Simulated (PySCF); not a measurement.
**revPBE/def2-SVP run of C2H4OS (thioacetic acid)**

What is the energy change on altering one bond length of C2H4OS (thioacetic acid) at revPBE/def2-SVP? 

Program for the calculation: PySCF 2.14.0.

2 further runs of the same task are left out: 2 set aside as unsound or not needed.

### 1 The structure to begin with

The species is C2H4OS (8 atoms), meant as a singlet with charge 0. SMILES: `CC(=O)S`. The coordinates come from a PBE0-D4/def2-TZVP relaxation. This is one conformer, not always the lowest.

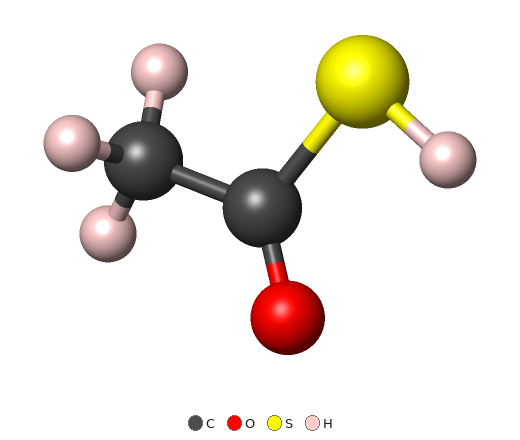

Viewed from a chosen angle; carbon dark grey, oxygen red, sulfur yellow, hydrogen pink.

### 2 A single-point energy at revPBE/def2-SVP

The input, input.py:

```python
# CC(=O)S
from pyscf import gto, dft

mol = gto.M(
    atom='''
C      0.009370     1.055190    -0.001860
C      0.278630    -0.411990    -0.177640
O      1.155120    -0.860900    -0.857880
S     -0.880520    -1.440710     0.717560
H      0.927940     1.610960    -0.185020
H     -0.384160     1.280630     0.989940
H     -0.737970     1.359090    -0.739990
H     -0.368420    -2.592290     0.254890
''',
    basis='def2-svp',
    verbose=3,
    max_memory=1860,
    charge=0,
    spin=0,
)

mf = dft.RKS(mol, xc='revpbe')
mf.grids.level = 5
mf.conv_tol = 1e-10
mf.kernel()
if not mf.converged:
    mf = mf.newton().run(mf.mo_coeff, mf.mo_occ)

etot = mf.e_tot
print(f'total energy: {etot:.8f} hartree')
```

The run is started by

```bash
$ OMP_NUM_THREADS=1 python input.py
```

What it wrote:

```text
converged SCF energy = -551.686185958537
total energy: -551.68618596 hartree
```

It took 27 s on 1 thread of Arm Neoverse V1, shared host; peak memory 0.39 GiB.

### 3 The distorted shape

The input, job.py:

```python
from pyscf import gto, dft

mol = gto.Mole()
mol.atom = '''
C       -0.071407       1.495339       0.050873
C        0.278630      -0.411990      -0.177640
O        1.155120      -0.860900      -0.857880
S       -0.880520      -1.440710       0.717560
H        0.847163       2.051109      -0.132287
H       -0.464937       1.720779       1.042673
H       -0.818747       1.799239      -0.687257
H       -0.368420      -2.592290       0.254890
'''
mol.max_memory = 1860
mol.basis = 'def2-svp'
mol.verbose = 3
mol.build()

mf = dft.RKS(mol)
mf.xc = 'revpbe'
mf.conv_tol = 1e-10
mf.grids.level = 5
mf.kernel()
if not mf.converged:
    mf = mf.newton().run(mf.mo_coeff, mf.mo_occ)

etot = mf.e_tot
print('E(%s) = %.9f' % ('REVPBE', etot))
```

The run is started by

```bash
$ OMP_NUM_THREADS=1 python job.py
```

What it wrote:

```text
converged SCF energy = -551.647020091309
E(REVPBE) = -551.647020091
```

Run time: 17 s. Hardware: 1 thread of Arm Neoverse V1, shared host; peak memory 0.4 GiB.

### 4 What came out

At revPBE/def2-SVP:

| quantity | value |
| --- | --- |
| first shape: total energy | -551.68619 Eh |
| first shape: dipole moment | 1.45 D |
| first shape: HOMO energy | -5.95 eV |
| first shape: LUMO energy | -1.37 eV |
| first shape: HOMO–LUMO gap | 4.58 eV |
| distorted shape: total energy | -551.64702 Eh |
| distorted shape: dipole moment | 1.17 D |
| distorted shape: HOMO energy | -6.05 eV |
| distorted shape: LUMO energy | -1.53 eV |
| distorted shape: HOMO–LUMO gap | 4.52 eV |
| energy change with the C1–C2 bond stretched from 1.502 to 1.953 Å | 1.066 eV |

What this shows: With the C1–C2 bond stretched from 1.502 to 1.953 Å the energy rises by 1.07 eV (25 kcal/mol). The first shape isn't relaxed at this level, so the change isn't measured from a minimum. Mulliken charges (distorted shape) run from -0.14 on O3 to +0.09 on H8; they depend strongly on the basis.
